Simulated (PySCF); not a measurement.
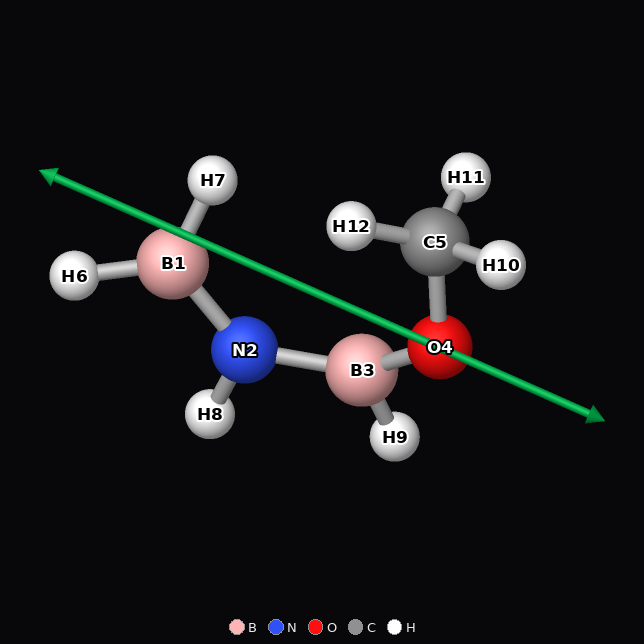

The double arrow shows the direction of the transition dipole to excited singlet state 3 (its length means nothing). Geometry: a distorted geometry made from a computed GFN2-xTB structure, not a minimum. Method: TDDFT PBE0/def2-SVPD, vertical, gas phase, core orbitals frozen in the response (PySCF 2.14.0).

Question: How is the transition polarised?

Answer: Close to the long direction B1···O4.

Question: Give its energy, strength and character.

Answer: 7.00 eV (177 nm), oscillator strength 0.067, mainly HOMO−2 → LUMO (weight 0.76); transition dipole 1.58 D.

Run time: the TDDFT PBE0/def2-SVPD run behind this (12 atoms in its input) took 22 s of wall time on one thread of Arm Neoverse N1, with a peak memory of 0.68 GiB. The host was shared with other jobs, which can slow a run.
